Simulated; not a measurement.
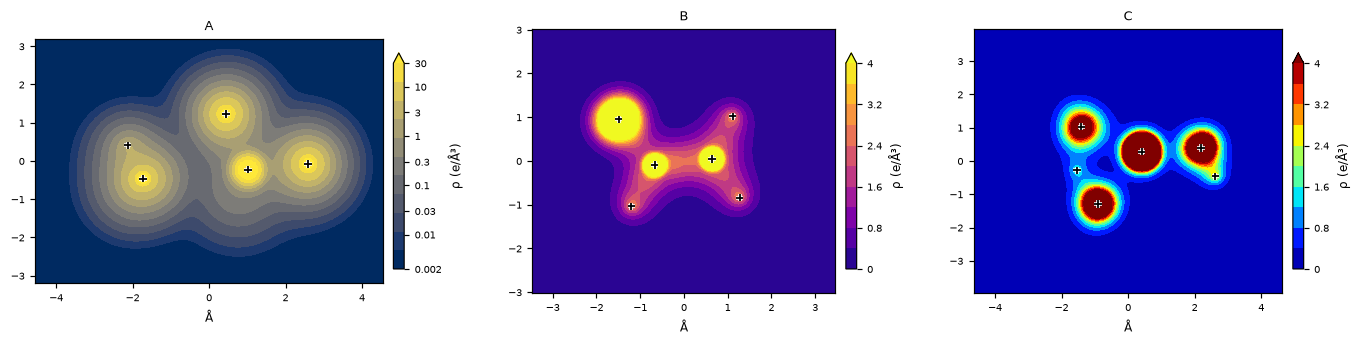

The total electron density of 3 systems, each on a plane through atoms (crosses mark nuclei in the plane).

Method: RKS PBE0-D4/def2-TZVPP.

System 1: HBr···C$_{2}$H$_{3}$F, the plane of atoms H3, C2 and C5. The product side of a reaction path; geometry: PBE0-D4/def2-TZVP; a saddle point, not a minimum.

```xyz
8

Br   -1.6419   -1.1435    2.2588
C     0.0446    0.1200   -1.0570
H     0.0382   -0.8084   -1.6180
F    -0.8736    0.9782   -1.4939
C     0.8487    0.4014   -0.0482
H     0.8060    1.3564    0.4601
H     1.5858   -0.3279    0.2586
H    -0.8079   -0.5760    1.2396
```

System 2: SiF$_{4}$···H$_{2}$O, the plane of atoms F3, Si1 and F5. The product side of a reaction path; geometry: PBE0-D4/def2-TZVP; a saddle point, not a minimum.

```yaml
atoms:
  - { symbol: Si, position_ang: [-0.3544, 0.2604, -0.9984] }
  - { symbol: O, position_ang: [0.8140, -0.4679, 1.3933] }
  - { symbol: F, position_ang: [-1.0571, 0.6807, -2.3398] }
  - { symbol: F, position_ang: [-0.4256, 1.5172, -0.0651] }
  - { symbol: F, position_ang: [-1.1845, -0.9456, -0.4395] }
  - { symbol: H, position_ang: [0.7880, 0.2644, 2.0143] }
  - { symbol: F, position_ang: [1.1092, -0.1337, -1.3685] }
  - { symbol: H, position_ang: [0.3106, -1.1755, 1.8037] }
```

System 3: H$_{5}$NO$_{2}$Zn, the plane of atoms Zn1, O3 and H7. A transition-state structure; geometry: PBE0-D4/def2-TZVP.

| atom | x (Å) | y (Å) | z (Å) |
| --- | --- | --- | --- |
| Zn | -0.4699 | 0.0892 | -0.6188 |
| O | 1.4760 | 0.2321 | 0.0296 |
| O | -1.3124 | 0.6067 | -2.1147 |
| H | 0.8203 | -0.2385 | 0.9119 |
| N | -0.3876 | -0.7121 | 1.1672 |
| H | 1.9995 | 1.0134 | 0.2119 |
| H | -0.7204 | 0.9997 | -2.7586 |
| H | -0.4845 | -1.7138 | 1.2645 |
| H | -0.9212 | -0.2768 | 1.9073 |

Question: Match each panel to its system.

Answer: Panel A is system 2, SiF$_{4}$···H$_{2}$O: the plane holds Si, O, F and H. Si1···O2 (2.76 Å): the density falls to about 0.1 e/Å³ on the way. Panel B is system 1, HBr···C$_{2}$H$_{3}$F: the plane holds C, H and F. C–C (1.32 Å): ρ at the midpoint is about 2.5 e/Å³. Panel C is system 3, H$_{5}$NO$_{2}$Zn: the plane holds Zn, O, H and N. Zn–O (1.79 Å): the density is about 0.9 e/Å³ at the midpoint.

Timing: 3 timed runs behind this (PBE0-D4/def2-TZVPP; inputs of 8 to 9 atoms) took 1.3 to 2.4 s of wall time each, on 4 to 8 threads of Arm Neoverse V1 or Arm Neoverse V2. Launch command of the longest: `dft run in.yaml --threads 8 --pin off --events-out ev --progress --plain --max-ram 19148MiB`. The hosts were shared, so the times are rough. The program was a development build.
